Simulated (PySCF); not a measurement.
# SnF2 (SMILES [F][Sn][F]) at MP2/STO-3G

What is the vertical singlet–triplet gap of SnF2 at MP2/STO-3G? The job is set up through a Python script.

Program for the calculation: PySCF 2.14.0.

7 further runs of the same task are left out: 7 set aside as unsound or not needed.

## Step 1: The structure to begin with

SnF2: 3 atoms, total charge 0, spin state singlet. SMILES: `[F][Sn][F]`. Geometry: a GFN2-xTB relaxation, a rough one for these elements and not checked as a minimum.

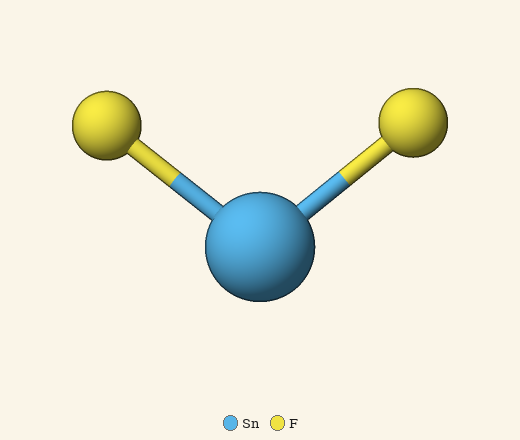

The structure, seen from a chosen angle (tin blue, fluorine yellow).

## Step 2: The energy at MP2/STO-3G

Input file calc.py:

```python
from pyscf import gto, mp

mol = gto.M(
    atom='''
Sn     0.005290    -0.007560    -0.865150
F      1.618310    -0.021230     0.443060
F     -1.623610     0.028790     0.422090
''',
    max_memory=1860,
    verbose=3,
    basis='sto-3g',
    charge=0,
    spin=0,
)

mf = mol.RHF()
mf.conv_tol = 1e-10
mf.kernel()
if not mf.converged:
    mf = mf.newton().run(mf.mo_coeff, mf.mo_occ)

pt = mp.MP2(mf, frozen=20).run()
energy = pt.e_tot
print(f'total energy: {energy:.8f} hartree')
```

Run with:

```
$ OMP_NUM_THREADS=1 python calc.py
```

Standard output:

```text
converged SCF energy = -6159.31021389925
E(RMP2) = -6159.38578637769  E_corr = -0.0755724784446549
E(SCS-RMP2) = -6159.39073765475  E_corr = -0.0805237555044486
total energy: -6159.38578638 hartree
```

It took 0.88 s on 1 thread of Arm Neoverse V1, shared host; peak memory 0.12 GiB.

## Step 3: The triplet at the same level

Input file job.py:

```python
from pyscf import gto, mp

mol = gto.M(
    atom='''
Sn       0.005290      -0.007560      -0.865150
F        1.618310      -0.021230       0.443060
F       -1.623610       0.028790       0.422090
''',
    verbose=3,
    basis='sto-3g',
    max_memory=1860,
    spin=2,
)

calc0 = mol.UHF()
calc0.conv_tol = 1e-10
calc0.kernel()
if not calc0.converged:
    calc0 = calc0.newton().run(calc0.mo_coeff, calc0.mo_occ)

pt = mp.MP2(calc0, frozen=20).run()
etot = pt.e_tot
print('Final energy', etot)
```

Run with:

```
$ OMP_NUM_THREADS=1 python job.py
```

Standard output:

```text
WARN: HOMO -0.350638501685361 >= LUMO -0.621805645031955

converged SCF energy = -6159.26977782204  <S^2> = 2.0546665  2S+1 = 3.0362256
E(UMP2) = -6159.32269814062  E_corr = -0.0529203185815763
E(SCS-UMP2) = -6159.32705139432  E_corr = -0.0572735722729595
Final energy -6159.322698140624
```

Run time: 0.95 s. Hardware: 1 thread of Arm Neoverse V1, shared host; peak memory 0.12 GiB.

## Step 4: What came out

At MP2/STO-3G, 20 core orbitals frozen:

```
                                                           quantity           value
                                              singlet: total energy  -6159.38579 Eh
                      singlet: dipole moment (Hartree–Fock density)          1.12 D
                       singlet: HOMO energy (Hartree–Fock orbitals)        -5.53 eV
                       singlet: LUMO energy (Hartree–Fock orbitals)         4.24 eV
                     singlet: HOMO–LUMO gap (Hartree–Fock orbitals)         9.77 eV
              singlet: correlation energy (20 core orbitals frozen)       -75.6 mEh
                                              triplet: total energy  -6159.32270 Eh
                      triplet: dipole moment (Hartree–Fock density)          2.83 D
triplet: HOMO energy (Hartree–Fock orbitals) (highest over α and β)        -4.18 eV
 triplet: LUMO energy (Hartree–Fock orbitals) (lowest over α and β)         3.37 eV
              triplet: correlation energy (20 core orbitals frozen)       -52.9 mEh
                         triplet: ⟨S²⟩ of the reference determinant           2.055
                   vertical energy of the triplet above the singlet        1.717 eV
```

What this shows: At this shape the triplet lies 1.72 eV (166 kJ/mol) above the singlet. In a minimal basis such a difference can be off by several eV, whatever the method. Relativity is left out (singlet) although the molecule holds a heavy atom. Relativity is left out (triplet) although the molecule holds a heavy atom.
